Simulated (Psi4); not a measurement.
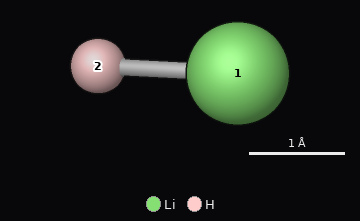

The input geometry (ball-and-stick view, seen at a tilt; atoms are numbered from 1 in the order of the input). Sticks mark near contacts. Bond lengths as drawn: H–Li 1.60 Å.

Run report: LiH, single-point calculation

System: LiH, multiplicity 3.
Method: CCSD/cc-pVTZ, UHF (Psi4 1.11).

The geometry is that of the parent species in another charge or spin state.

## Input (hli.json)
```
{
  "schema_name": "qcschema_input",
  "schema_version": 1,
  "molecule": {
    "schema_name": "qcschema_molecule",
    "schema_version": 2,
    "symbols": ["Li", "H"],
    "geometry": [0.0, 0.0, 0.0, 0.0, 0.0, 3.01543598],
    "molecular_charge": 0,
    "molecular_multiplicity": 3,
    "fix_symmetry": "c1",
    "fix_com": true,
    "fix_orientation": true
  },
  "driver": "energy",
  "model": {
    "method": "ccsd",
    "basis": "cc-pVTZ"
  },
  "keywords": {
    "reference": "uhf",
    "puream": true,
    "e_convergence": 1e-09,
    "d_convergence": 1e-08,
    "scf_type": "pk",
    "num_frozen_docc": 0,
    "maxiter": 100
  }
}
```

Launch command:
```bash
psi4 --qcschema hli.json -n 1 --memory 1600MB
```

## What the program printed
```
Psi4 1.11 release

   => Loading Basis Set <=

    Name: CC-PVTZ
    Role: ORBITAL
    Keyword: BASIS

         ---------------------------------------------------------
                                   SCF
                              UHF Reference
                        1 Threads,   1525 MiB Core
         ---------------------------------------------------------

  ==> Geometry <==

    Molecular point group: c1
    Full point group: C_inf_v

    Geometry (in Bohr), charge = 0, multiplicity = 3:

       Center              X                  Y                   Z               Mass
    ------------   -----------------  -----------------  -----------------  -----------------
         LI           0.000000000000     0.000000000000     0.000000000000     7.016003436600
         H            0.000000000000     0.000000000000     3.015435980000     1.007825032230

  Running in c1 symmetry.

  Rotational constants: A = ************  B =      6.56915  C =      6.56915 [cm^-1]
  Rotational constants: A = ************  B = 196938.02020  C = 196938.02020 [MHz]
  Nuclear repulsion =    0.994881012197778

  Charge       = 0
  Multiplicity = 3
  Electrons    = 4
  Nalpha       = 3
  Nbeta        = 1

  ==> Algorithm <==

  SCF Algorithm Type is PK.
  DIIS enabled.
  MOM disabled.
  Fractional occupation disabled.
  Guess Type is SAD.
  Energy threshold   = 1.00e-09
  Density threshold  = 1.00e-08
  Integral threshold = 1.00e-12

  ==> Primary Basis <==

  Basis Set: CC-PVTZ
    Blend: CC-PVTZ
    Number of shells: 16
    Number of basis functions: 44
    Number of Cartesian functions: 50
    Spherical Harmonics?: true
    Max angular momentum: 3

  ==> Integral Setup <==

  Using in-core PK algorithm.
   Calculation information:
      Number of atoms:                   2
      Number of AO shells:              16
      Number of primitives:             42
      Number of atomic orbitals:        50
      Number of basis functions:        44

      Integral cutoff                 1.00e-12
      Number of threads:                 1

  Performing in-core PK
  Using 981090 doubles for integral storage.
  We computed 9316 shell quartets total.
  Whereas there are 9316 unique shell quartets.

  ==> DiskJK: Disk-Based J/K Matrices <==

    J tasked:                  Yes
    K tasked:                  Yes
    wK tasked:                  No
    Memory [MiB]:             1144
    Schwarz Cutoff:          1E-12

  Minimum eigenvalue in the overlap matrix is 1.1913606618E-03.
  Reciprocal condition number of the overlap matrix is 2.7243721510E-04.
    Using symmetric orthogonalization.

  ==> Pre-Iterations <==

  SCF Guess: Superposition of Atomic Densities via on-the-fly atomic UHF (no occupation information).

   -------------------------
    Irrep   Nso     Nmo
   -------------------------
     A         44      44
   -------------------------
    Total      44      44
   -------------------------

  ==> Iterations <==

                        Total Energy        Delta E     RMS |[F,P]|

   @UHF iter SAD:    -7.70561828123611   -7.70562e+00   0.00000e+00
   @UHF iter   1:    -7.88138422882782   -1.75766e-01   2.38176e-03 ADIIS/DIIS
   @UHF iter   2:    -7.89930986961923   -1.79256e-02   8.58917e-04 ADIIS/DIIS
   @UHF iter   3:    -7.90244181525582   -3.13195e-03   1.10272e-04 ADIIS/DIIS
   @UHF iter   4:    -7.90255518465450   -1.13369e-04   4.06789e-05 DIIS
   @UHF iter   5:    -7.90257433348581   -1.91488e-05   5.80889e-06 DIIS
   @UHF iter   6:    -7.90257469950127   -3.66015e-07   1.44637e-06 DIIS
   @UHF iter   7:    -7.90257472189653   -2.23953e-08   3.79030e-07 DIIS
   @UHF iter   8:    -7.90257472346153   -1.56500e-09   4.94505e-08 DIIS
   @UHF iter   9:    -7.90257472348917   -2.76348e-11   1.68094e-08 DIIS
   @UHF iter  10:    -7.90257472349344   -4.27480e-12   2.16158e-09 DIIS
  Energy and wave function converged.

  ==> Post-Iterations <==

   @Spin Contamination Metric:   1.254591441E-05
   @S^2 Expected:                2.000000000E+00
   @S^2 Observed:                2.000012546E+00
   @S   Expected:                1.000000000E+00
   @S   Observed:                1.000000000E+00

    Orbital Energies [Eh]
    ---------------------

    Alpha Occupied:

       1A     -2.492021     2A     -0.636036     3A     -0.174382

    Alpha Virtual:

       4A      0.018018     5A      0.018018     6A      0.039755
       7A      0.104480     8A      0.104480     9A      0.109955
      10A      0.161345    11A      0.185793    12A      0.185793
      13A      0.199755    14A      0.199755    15A      0.268329
      16A      0.369692    17A      0.440097    18A      0.440097
      19A      0.464009    20A      0.490177    21A      0.490177
      22A      0.515085    23A      0.515085    24A      0.520079
      25A      0.520079    26A      0.633400    27A      0.666646
      28A      0.666646    29A      0.697439    30A      0.697439
      31A      0.870645    32A      1.095754    33A      1.095754
      34A      1.348714    35A      2.573016    36A      2.829427
      37A      3.379159    38A      3.379159    39A      3.424571
      40A      3.424571    41A      3.546075    42A      4.050611
      43A      4.050611    44A      4.346802

    Beta Occupied:

       1A     -2.473778

    Beta Virtual:

       2A     -0.049197     3A      0.039042     4A      0.039042
       5A      0.049090     6A      0.072035     7A      0.134343
       8A      0.134343     9A      0.157050    10A      0.209284
      11A      0.216243    12A      0.216243    13A      0.218857
      14A      0.218857    15A      0.313387    16A      0.423960
      17A      0.458033    18A      0.458033    19A      0.522561
      20A      0.522561    21A      0.532371    22A      0.532371
      23A      0.532845    24A      0.532845    25A      0.544866
      26A      0.658453    27A      0.704812    28A      0.704812
      29A      0.714569    30A      0.714569    31A      0.933206
      32A      1.158481    33A      1.158481    34A      1.407269
      35A      2.632986    36A      2.919721    37A      3.436537
      38A      3.436537    39A      3.486167    40A      3.486167
      41A      3.612764    42A      4.132089    43A      4.132089
      44A      4.415660

    Final Occupation by Irrep:
              A
    DOCC [     1 ]
    SOCC [     2 ]
    NA   [     3 ]
    NB   [     1 ]

  @UHF Final Energy:    -7.90257472349344

   => Energetics <=

    Nuclear Repulsion Energy =              0.9948810121977785
    One-Electron Energy =                 -12.0186941895238277
    Two-Electron Energy =                   3.1212384538326092
    Total Energy =                         -7.9025747234934407

  UHF NO Occupations:
  HONO-2 :    1  A 1.9999937
  HONO-1 :    2  A 1.0000000
  HONO-0 :    3  A 1.0000000
  LUNO+0 :    4  A 0.0000063
  LUNO+1 :    5  A 0.0000000
  LUNO+2 :    6  A 0.0000000
  LUNO+3 :    7  A 0.0000000

Computation Completed

Properties will be evaluated at   0.000000,   0.000000,   0.000000 [a0]

Properties computed using the SCF density matrix

 Multipole Moments:

 ------------------------------------------------------------------------------------
     Multipole            Electronic (a.u.)      Nuclear  (a.u.)        Total (a.u.)
 ------------------------------------------------------------------------------------

 L = 1.  Multiply by 2.5417464519 to convert [e a0] to [Debye]
 Dipole X            :         -0.0000000            0.0000000           -0.0000000
 Dipole Y            :          0.0000000            0.0000000            0.0000000
 Dipole Z            :         -1.2366254            3.0154360            1.7788106
 Magnitude           :                                                    1.7788106

 ------------------------------------------------------------------------------------

	total time  =          1 seconds =       0.02 minutes
 MINTS: Wrapper to libmints.

   Calculation information:
      Number of threads:                 1
      Number of atoms:                   2
      Number of AO shells:              16
      Number of SO shells:              16
      Number of primitives:             42
      Number of atomic orbitals:        50
      Number of basis functions:        44

      Number of irreps:                  1
      Integral cutoff                 1.00e-12
      Number of functions per irrep: [  44 ]

 OEINTS: Overlap, kinetic, potential, dipole, and quadrupole integrals
         stored in file 35.

      Computing two-electron integrals...done
      Computed 96284 non-zero two-electron integrals.
        Stored in file 33.

	Wfn Parameters:
	--------------------
	Wavefunction         = CCSD
	Number of irreps     = 1
	Number of MOs        = 44
	Number of active MOs = 44
	AO-Basis             = NONE
	Semicanonical        = false
	Reference            = UHF
	Print Level          = 1

	IRREP	# MOs	# FZDC	# DOCC	# SOCC	# VIRT	# FZVR
	-----	-----	------	------	------	------	------
	 A	   44	    0	    1	    2	    41	    0
	Transforming integrals...
	IWL integrals will be deleted.
	(OO|OO)...
	Presorting SO-basis two-electron integrals.
	Sorting File: SO Ints (nn|nn) nbuckets = 1
	Constructing frozen core operators
	Starting AA/AB first half-transformation.
	Sorting AA/AB half-transformed integrals.
	Starting BB first half-transformation.
	Sorting BB half-transformed integrals.
	First half integral transformation complete.
	Starting AA second half-transformation.
	Starting AB second half-transformation.
	Starting BB second half-transformation.
	Two-electron integral transformation complete.
	(OO|OV)...
	Starting AA second half-transformation.
	Starting AB second half-transformation.
	Starting BB second half-transformation.
	Two-electron integral transformation complete.
	(OO|VV)...
	Starting AA second half-transformation.
	Starting AB second half-transformation.
	Starting BB second half-transformation.
	Two-electron integral transformation complete.
	(OV|OO)...
	Starting AA/AB first half-transformation.
	Sorting AA/AB half-transformed integrals.
	Starting BB first half-transformation.
	Sorting BB half-transformed integrals.
	First half integral transformation complete.
	Starting AA second half-transformation.
	Starting AB second half-transformation.
	Starting BB second half-transformation.
	Two-electron integral transformation complete.
	(OV|OV)...
	Starting AA second half-transformation.
	Starting AB second half-transformation.
	Starting BB second half-transformation.
	Two-electron integral transformation complete.
	(OV|VV)...
	Starting AA second half-transformation.
	Starting AB second half-transformation.
	Starting BB second half-transformation.
	Two-electron integral transformation complete.
	(VV|OO)...
	Starting AA/AB first half-transformation.
	Sorting AA/AB half-transformed integrals.
	Starting BB first half-transformation.
	Sorting BB half-transformed integrals.
	First half integral transformation complete.
	Starting AA second half-transformation.
	Starting AB second half-transformation.
	Starting BB second half-transformation.
	Two-electron integral transformation complete.
	(VV|OV)...
	Starting AA second half-transformation.
	Starting AB second half-transformation.
	Starting BB second half-transformation.
	Two-electron integral transformation complete.
	(VV|VV)...
	Starting AA second half-transformation.
	Starting AB second half-transformation.
	Starting BB second half-transformation.
	Two-electron integral transformation complete.
	Frozen core energy     =      0.00000000000000

	Size of irrep 0 of <AB|CD> integrals:      0.672 (MW) /      5.379 (MB)
	Total:                                     0.672 (MW) /      5.379 (MB)

	Size of irrep 0 of <ab|cd> integrals:      0.815 (MW) /      6.523 (MB)
	Total:                                     0.815 (MW) /      6.523 (MB)

	Size of irrep 0 of <Ab|Cd> integrals:      3.108 (MW) /     24.865 (MB)
	Total:                                     3.108 (MW) /     24.865 (MB)

	Size of irrep 0 of <IA|BC> integrals:      0.207 (MW) /      1.654 (MB)
	Total:                                     0.207 (MW) /      1.654 (MB)

	Size of irrep 0 of <ia|bc> integrals:      0.080 (MW) /      0.636 (MB)
	Total:                                     0.080 (MW) /      0.636 (MB)

	Size of irrep 0 of <Ia|Bc> integrals:      0.227 (MW) /      1.819 (MB)
	Total:                                     0.227 (MW) /      1.819 (MB)

	Size of irrep 0 of <iA|bC> integrals:      0.072 (MW) /      0.578 (MB)
	Total:                                     0.072 (MW) /      0.578 (MB)

	Size of irrep 0 of tIjAb amplitudes:       0.005 (MW) /      0.042 (MB)
	Total:                                     0.005 (MW) /      0.042 (MB)

	Nuclear Rep. energy          =      0.99488101219778
	SCF energy                   =     -7.90257472349344
	One-electron energy          =    -12.01869410246598
	Two-electron (AA) energy     =      0.82185534480422
	Two-electron (BB) energy     =      0.00000000000000
	Two-electron (AB) energy     =      2.29938302197051
	Two-electron energy          =      3.12123836677473
	Reference energy             =     -7.90257472349347

	total time  =          1 seconds =       0.02 minutes
            **************************
            *                        *
            *        CCENERGY        *
            *                        *
            **************************

    Nuclear Rep. energy (wfn)     =    0.994881012197778
    SCF energy          (wfn)     =   -7.902574723493441
    Reference energy    (file100) =   -7.902574723493474

    Input parameters:
    -----------------
    Wave function   =     CCSD
    Reference wfn   =     UHF
    Brueckner       =     No
    Memory (Mbytes) =     1600.0
    Maxiter         =    100
    R_Convergence   =     1.0e-07
    E_Convergence   =     1.0e-09
    Restart         =     Yes
    DIIS            =     Yes
    AO Basis        =     NONE
    ABCD            =     NEW
    Cache Level     =     2
    Cache Type      =     LRU
    Print Level     =     1
    Num. of threads =     1
    # Amps to Print =     10
    Print MP2 Amps? =     No
    Analyze T2 Amps =     No
    Print Pair Ener =     No
    Local CC        =     No
    SCS-MP2         =     False
    SCSN-MP2        =     False
    SCS-CCSD        =     False

MP2 correlation energy -0.0127006309799270
                Solving CC Amplitude Equations
                ------------------------------
  Iter             Energy              RMS        T1Diag      D1Diag    New D1Diag    D2Diag
  ----     ---------------------    ---------   ----------  ----------  ----------   --------
     0        -0.012700630979927    0.000e+00    0.000000    0.000000    0.000000    0.000000
     1        -0.014779481105873    1.114e-02    0.001845    0.000000    0.000000    0.000000
     2        -0.015434168708348    4.476e-03    0.003332    0.000000    0.000000    0.000000
     3        -0.015371466758430    1.251e-03    0.004039    0.000000    0.000000    0.000000
     4        -0.015376655152176    3.312e-04    0.004254    0.000000    0.000000    0.000000
     5        -0.015379530775953    9.013e-05    0.004315    0.000000    0.000000    0.000000
     6        -0.015379229675813    2.037e-05    0.004325    0.000000    0.000000    0.000000
     7        -0.015379177214565    5.446e-06    0.004327    0.000000    0.000000    0.000000
     8        -0.015379187194150    2.038e-06    0.004327    0.000000    0.000000    0.000000
     9        -0.015379191522951    6.389e-07    0.004327    0.000000    0.000000    0.000000
    10        -0.015379189075059    2.045e-07    0.004327    0.000000    0.000000    0.000000
    11        -0.015379188033358    3.808e-08    0.004327    0.000000    0.000000    0.000000
    12        -0.015379188027854    8.153e-09    0.004327    0.000000    0.000000    0.000000
    13        -0.015379188042704    1.936e-09    0.004327    0.000000    0.000000    0.000000

    Iterations converged.

    Largest TIA Amplitudes:
              2   6         0.0059519972
              2   2        -0.0035575108
              2  11         0.0017429567
              1  15         0.0014448202
              0   5         0.0012394961
              0  31        -0.0011975678
              2   5         0.0011951442
              1   6        -0.0011735987
              0  11         0.0010919587
              0   6         0.0007999410

    Largest Tia Amplitudes:
              0   7         0.0017238036
              0   0        -0.0015167154
              0  13         0.0013851414
              0  33        -0.0011282580
              0   3         0.0007088604
              0  24         0.0006874742
              0   4         0.0004222728
              0  34        -0.0004181151
              0  14        -0.0003614967
              0  32        -0.0003401358

    Largest TIJAB Amplitudes:
      2   1  12   5         0.0106037442
      2   1   7   1         0.0103611869
      2   1   8   0         0.0103611869
      2   1   7   3         0.0090209535
      2   1   8   4         0.0090209535
      2   1  16   0        -0.0070260267
      2   1  17   1         0.0070260267
      2   1  16   4        -0.0069232370
      2   1  17   3         0.0069232370
      2   1  12  11         0.0065504335

    Largest TIjAb Amplitudes:
      0   0  31  33        -0.0217430007
      0   0  32  33        -0.0129038443
      0   0  37  33        -0.0094044475
      0   0  31  34        -0.0088350997
      0   0  31  39        -0.0084046223
      0   0  31   7         0.0064936189
      0   0  31  13         0.0059951667
      0   0  40  33        -0.0058412642
      0   0  32  34        -0.0056562951
      0   0   5  33         0.0053683656

    SCF energy       (wfn)                    =   -7.902574723493441
    Reference energy (file100)                =   -7.902574723493474

    Opposite-spin MP2 correlation energy      =   -0.011826997677131
    Same-spin MP2 correlation energy          =   -0.000873633302796
    Singles MP2 correlation energy            =   -0.000000000000000
    MP2 correlation energy                    =   -0.012700630979927
      * MP2 total energy                      =   -7.915275354473401

    Opposite-spin CCSD correlation energy     =   -0.014036034135673
    Same-spin CCSD correlation energy         =   -0.001343153907031
    Singles CCSD correlation energy           =    0.000000000000000
    CCSD correlation energy                   =   -0.015379188042704
      * CCSD total energy                     =   -7.917953911536179

    Psi4 run time: 0:00:05.06
```

## File result.json
```
{
 "driver": "energy",
 "model": {
  "method": "ccsd",
  "basis": "cc-pVTZ"
 },
 "success": true,
 "return_result": -7.917953911536179,
 "properties": {
  "calcinfo_nbasis": 44,
  "calcinfo_nmo": 44,
  "calcinfo_nalpha": 3,
  "calcinfo_nbeta": 1,
  "calcinfo_natom": 2,
  "nuclear_repulsion_energy": 0.9948810121977785,
  "return_energy": -7.917953911536179,
  "scf_one_electron_energy": -12.018694189523828,
  "scf_two_electron_energy": 3.1212384538326092,
  "scf_dipole_moment": [-1.2356885298453753e-14, 1.0799866825879518e-14, 1.7788105974052522],
  "scf_total_energy": -7.902574723493441,
  "scf_iterations": 10,
  "mp2_same_spin_correlation_energy": -0.0008736333027958324,
  "mp2_opposite_spin_correlation_energy": -0.011826997677131183,
  "mp2_singles_energy": -6.409625600953152e-29,
  "mp2_doubles_energy": -0.012700630979927015,
  "mp2_correlation_energy": -0.012700630979927015,
  "mp2_total_energy": -7.915275354473401,
  "ccsd_same_spin_correlation_energy": -0.0013431539070311693,
  "ccsd_opposite_spin_correlation_energy": -0.014036034135672785,
  "ccsd_singles_energy": 2.4740840741800418e-17,
  "ccsd_doubles_energy": -0.015379188042703953,
  "ccsd_correlation_energy": -0.01537918804270393,
  "ccsd_total_energy": -7.917953911536179,
  "ccsd_iterations": 13
 }
}
```

## Key numbers

- outcome: converged
- total energy: −7.917954 hartree
- SCF energy: −7.902575 hartree
- MP2 energy: −7.915275 hartree
- CCSD energy: −7.917954 hartree
- correlation energy: −0.015379 hartree
- basis functions: 44
- T1 diagnostic: 0.004
- ⟨S²⟩: 2.000
- hardware: 1 thread of AMD EPYC (Zen 3), 128 GiB of memory available, shared host
- wall time: 6.6 s
- peak memory: 0.3 GiB
